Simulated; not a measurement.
# Calculations on SiH3OClF2

## 1. Relaxation

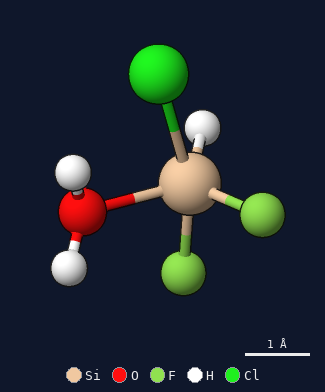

This is the input geometry for a relaxation of SiH3OClF2 (started from a transition state, displaced along its imaginary mode). The picture is a ball-and-stick view, seen at a tilt.

The calculation used RKS PBE0-D4/def2-TZVP.

Input
```yaml
crystal:
  periodic: [false, false, false]
  atoms:
    - {symbol: Si, position_ang: [-0.528306, 0.349282, -0.304638]}
    - {symbol: O, position_ang: [0.569669, -0.906420, 0.482228]}
    - {symbol: F, position_ang: [-0.930397, -0.875771, -1.306838]}
    - {symbol: F, position_ang: [0.217374, 1.206001, -1.416559]}
    - {symbol: H, position_ang: [-1.876981, 0.616204, 0.207569]}
    - {symbol: H, position_ang: [1.065824, -0.403406, 1.050586]}
    - {symbol: Cl, position_ang: [0.391719, 1.517216, 1.332327]}
    - {symbol: H, position_ang: [1.090998, -1.503106, -0.044676]}
basis:
  gaussian: {orbitals: def2-TZVP}
hamiltonian: {xc: pbe0, dispersion: d4}
relax: {f_tol: 0.005, max_steps: 200}
```

Command:
```bash
dft run in.yaml --threads 4 --pin off --events-out ev --progress --plain --max-ram 9574MiB
```

Q: Where does the relaxation end?

A: H6 moves most after the best rigid fit: 1.57 Å. By element the largest moves are H 1.57 Å, Cl 1.20 Å, F 1.00 Å, O 0.97 Å, Si 0.58 Å. Some distances before and after: H6–Cl7 2.055 → 3.858 Å, Si1–O2 1.844 → 3.165 Å, O2–Cl7 2.575 → 3.382 Å, Si1–Cl7 2.211 → 2.012 Å. Bonds break, among them: Si1–O2 (1.84 → 3.17 Å). Bond angles that change, for instance: F3–Si1–Cl7 162.4° → 111.0°, F4–Si1–Cl7 92.2° → 111.0°, H5–Si1–Cl7 91.6° → 110.3°. The energy falls by 0.785 eV in 29 accepted moves (31 points after the start). The largest force component goes from 2.9 to 0.0039 eV/Å. The line search rejected the trial steps at points 23, 25 of the run, counted from 0. Cost: 83 s on 4 threads of Arm Neoverse V2, on a shared host.

Step by step:

| step | E − E(0), eV | largest force component, eV/Å | note |
| --- | --- | --- | --- |
| 0 | 0.0000 | 2.8927 |  |
| 1 | -0.1936 | 0.5329 |  |
| 2 | -0.2176 | 0.4113 |  |
| 3 | -0.2262 | 0.2319 |  |
| 4 | -0.2342 | 0.1614 |  |
| 5 | -0.2381 | 0.0929 |  |
| 6 | -0.2414 | 0.1870 |  |
| 7 | -0.2459 | 0.1591 |  |
| 8 | -0.2519 | 0.4022 |  |
| 9 | -0.2598 | 1.0233 |  |
| 10 | -0.2993 | 1.1812 |  |
| 11 | -0.3806 | 1.4284 |  |
| 12 | -0.4432 | 1.3571 |  |
| 13 | -0.5492 | 0.9229 |  |
| 14 | -0.6322 | 0.6633 |  |
| 16 | -0.7240 | 0.9180 |  |
| 17 | -0.7608 | 0.2164 |  |
| 18 | -0.7702 | 0.1091 |  |
| 19 | -0.7713 | 0.2969 |  |
| 20 | -0.7748 | 0.1553 |  |
| 21 | -0.7753 | 0.1195 |  |
| 22 | -0.7803 | 0.0963 |  |
| 23 | -0.7313 | 1.6016 | rejected |
| 24 | -0.7828 | 0.0226 |  |
| 25 | -0.7796 | 0.4903 | rejected |
| 27 | -0.7842 | 0.1261 |  |
| 28 | -0.7846 | 0.0563 |  |
| 29 | -0.7847 | 0.0152 |  |
| 30 | -0.7848 | 0.0077 |  |
| 31 | -0.7848 | 0.0039 |  |

The structure at the end:

```xyz
8

Si   -0.9603    0.7243   -0.2265
O     1.5198   -1.0574    0.6068
F    -1.2616   -0.8213   -0.3667
F     0.3317    1.0597   -1.0740
H    -2.0876    1.4615   -0.8062
H     2.0549   -0.7382   -0.1240
Cl   -0.7094    1.2377    1.7030
H     1.1124   -1.8664    0.2875
```

After the run, drawn alike:

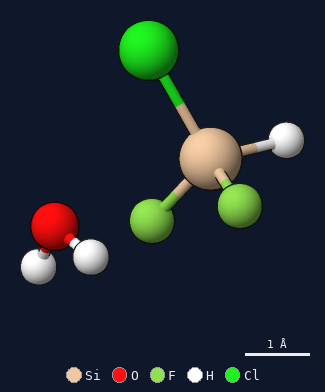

## 2. Relaxation

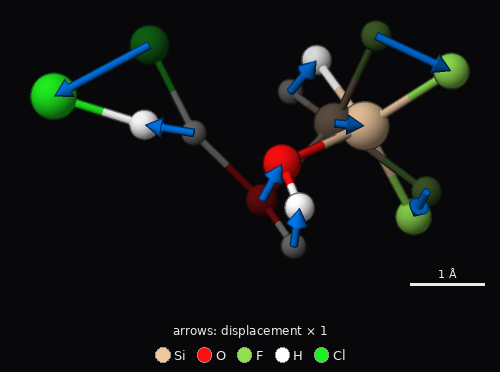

This is a relaxation of SiH3OClF2 (started from a transition state, displaced along its imaginary mode). The starting structure is drawn faded, the final one solid; blue arrows show the displacements, at their true length. The two geometries are superimposed by the best rigid fit.

A ball-and-stick model, seen from a free direction.

Level of theory: RKS PBE0-D4/def2-TZVP.

Input file:
```yaml
crystal:
  periodic: [false, false, false]
  atoms:
    - {symbol: Si, position_ang: [-0.562121, 0.069507, -0.509504]}
    - {symbol: O, position_ang: [0.514134, -0.858782, 0.409833]}
    - {symbol: F, position_ang: [-1.084853, -0.994169, -1.561216]}
    - {symbol: F, position_ang: [0.197328, 1.167838, -1.363790]}
    - {symbol: H, position_ang: [-1.715627, 0.583921, 0.251517]}
    - {symbol: H, position_ang: [0.877509, 0.154588, 1.165391]}
    - {symbol: Cl, position_ang: [0.712414, 1.411607, 1.655846]}
    - {symbol: H, position_ang: [1.061116, -1.534509, -0.048077]}
basis:
  gaussian: {orbitals: def2-TZVP}
hamiltonian: {xc: pbe0, dispersion: d4}
relax: {f_tol: 0.005, max_steps: 200}
```

Run as
```bash
dft run in.yaml --threads 4 --pin off --events-out ev --progress --plain --max-ram 9574MiB
```

What happened in the run?

The atom that moves furthest after the best rigid fit is Cl7 (1.47 Å). Largest moves by element: Cl 1.47 Å, F 1.14 Å, H 0.69 Å, O 0.58 Å, Si 0.41 Å. Among the contacts that change: Si1–Cl7 2.849 → 4.331 Å, O2–Cl7 2.597 → 3.228 Å, O2–H6 1.315 → 1.938 Å, H6–Cl7 1.359 → 1.291 Å. Among the angles between lasting bonds that change: O2–Si1–F3 101.7° → 110.4°, O2–Si1–H5 114.1° → 108.0°, F4–Si1–H5 114.3° → 111.0°. Among other motions, groups turn about Si1–O2 by about 20°. After 23 geometry steps the energy has fallen by 0.652 eV. The largest force component goes from 1.5 to 0.0015 eV/Å. The run took 58 s on 4 threads of Arm Neoverse V2, on a shared host.

## 3. Reaction

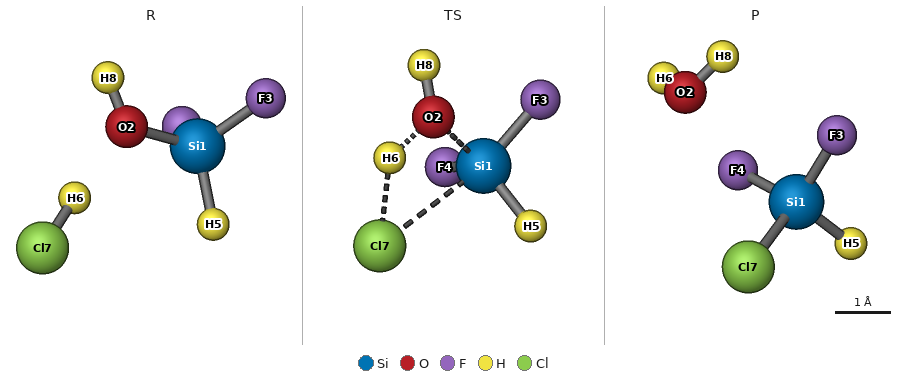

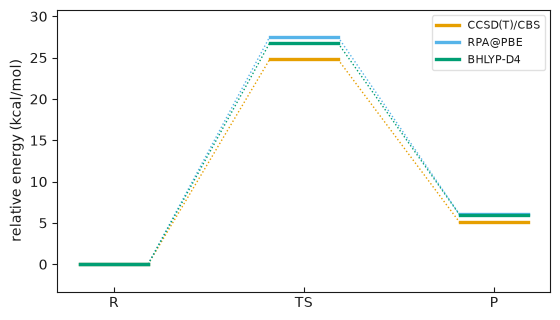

A reaction step of SiH$_{3}$OClF$_{2}$, with its energy diagram. Style: ball-and-stick. Shown at a tilt. Dashed sticks mark bonds that form or break.

Stationary points at PBE0-D4/def2-TZVP, single-point energies with CCSD(T)/CBS, RPA@PBE, BHLYP-D4 (def2-TZVPP where no basis is named). The energies are electronic, without zero-point or thermal terms, and both ends are the minima reached downhill from the saddle, with any fragments still in contact. CCSD(T)/CBS stands for a frozen-core estimate: MP2 correlation extrapolated from def2-TZVPP and def2-QZVPP, CCSD(T) minus MP2 from the smaller set.

### Describe the step and its energetics.

Counted by bonded pieces, R holds HCl + SiH₂OF₂ and P holds H₂O + SiHClF₂. From R over the saddle to P, bonds form: Si1–Cl7 (4.33 → 2.53 → 2.01 Å), O2–H6 (1.94 → 1.09 → 0.96 Å). Bonds break: Si1–O2 (1.63 → 1.76 → 3.17 Å), H6–Cl7 (1.29 → 1.69 → 3.86 Å). The saddle has one imaginary mode, 367i cm⁻¹. With CCSD(T)/CBS the barrier is 24.8 kcal/mol from R and 19.7 kcal/mol from P, and P lies 5.1 kcal/mol above R.

```csv
level,barrier from R (kcal/mol),barrier from P (kcal/mol),P less R (kcal/mol)
CCSD(T)/CBS,24.8,19.7,5.1
RPA@PBE,27.5,21.5,6.0
BHLYP-D4,26.8,20.8,6.0
```

Against CCSD(T)/CBS, BHLYP-D4 comes closest on the barrier from R (+2.0 kcal/mol) and RPA@PBE misses most (+2.7 kcal/mol).

## 4. Path

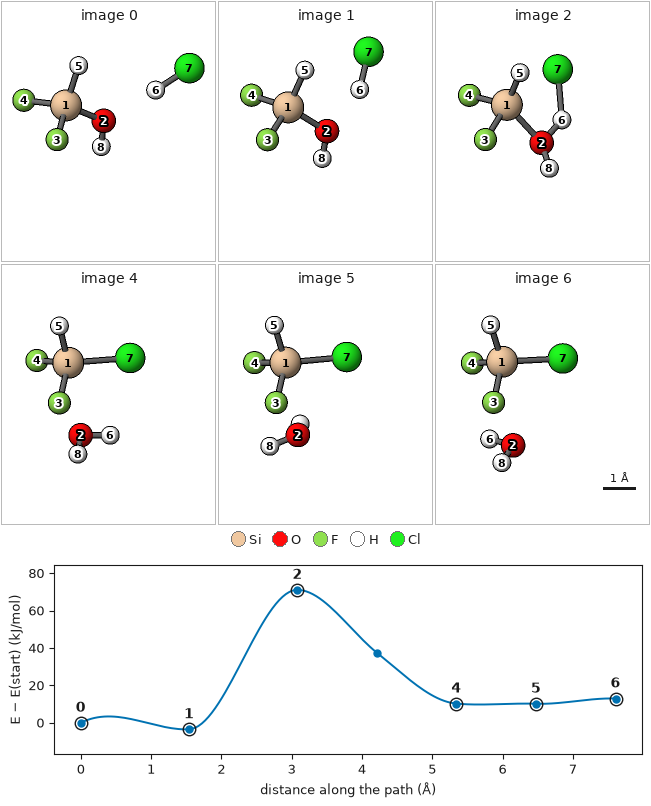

A nudged-elastic-band calculation for SiH3OClF2. Images are numbered from 0 (start) to 6 (end). A ball-and-stick model, seen at a tilt.

Theory: RKS PBE0-D4/def2-SVP.

The input:
```yaml
crystal:
  periodic: [false, false, false]
  atoms:
    - {symbol: Si, position_ang: [-0.682997, -0.054437, -0.880071]}
    - {symbol: O, position_ang: [0.620162, -0.370876, 0.040305]}
    - {symbol: F, position_ang: [-1.466075, -1.388622, -1.201242]}
    - {symbol: F, position_ang: [-0.239290, 0.540471, -2.274938]}
    - {symbol: H, position_ang: [-1.531034, 0.888626, -0.154577]}
    - {symbol: H, position_ang: [0.928957, 0.404925, 1.789151]}
    - {symbol: Cl, position_ang: [1.070128, 0.954159, 2.949189]}
    - {symbol: H, position_ang: [1.300050, -0.974245, -0.267818]}
basis:
  gaussian: {orbitals: def2-SVP}
hamiltonian: {xc: pbe0, dispersion: d4}
neb:
  images: 5
  climbing: true
  max_iterations: 40
  initial_path: idpp
  final_atoms:
    - {symbol: Si, position_ang: [-0.966960, 0.715446, -0.226053]}
    - {symbol: O, position_ang: [1.515996, -1.060232, 0.611169]}
    - {symbol: F, position_ang: [-1.220216, -0.823824, -0.482600]}
    - {symbol: F, position_ang: [0.355230, 1.136744, -0.983973]}
    - {symbol: H, position_ang: [-2.084042, 1.463580, -0.811667]}
    - {symbol: H, position_ang: [2.077235, -0.680486, -0.069381]}
    - {symbol: Cl, position_ang: [-0.823432, 1.103981, 1.743174]}
    - {symbol: H, position_ang: [1.146089, -1.855209, 0.219331]}
```

Command:
```bash
dft run in.yaml --threads 4 --pin off --events-out ev --progress --plain --max-ram 9574MiB
```

Question: Read off the barrier and say what moves.

Answer: Breaking: H6–Cl7 (1.29 → 1.64 at the top → 3.86 Å), Si1–O2 (1.63 → 1.78 at the top → 3.17 Å). Forming: O2–H6 (1.94 → 1.12 at the top → 0.96 Å), Si1–Cl7 (4.33 → 2.51 at the top → 2.01 Å). Relative to the start the highest point is image 2 at +71.1 kJ/mol and the end lies at +13.0 kJ/mol, but the profile dips to −3.5 kJ/mol at image 1 on the way, so an end point isn't at the bottom of its valley along this path. The band converged in 32 iterations. The largest component of the band force went from 5.4 to 0.023 eV/Å. The climbing image converged on the top of the path. The largest force component is 0.94 eV/Å at the start and 0.99 eV/Å at the end; unless such forces sit on atoms held in place, that end is no minimum, and the barrier measured from it can be far off.
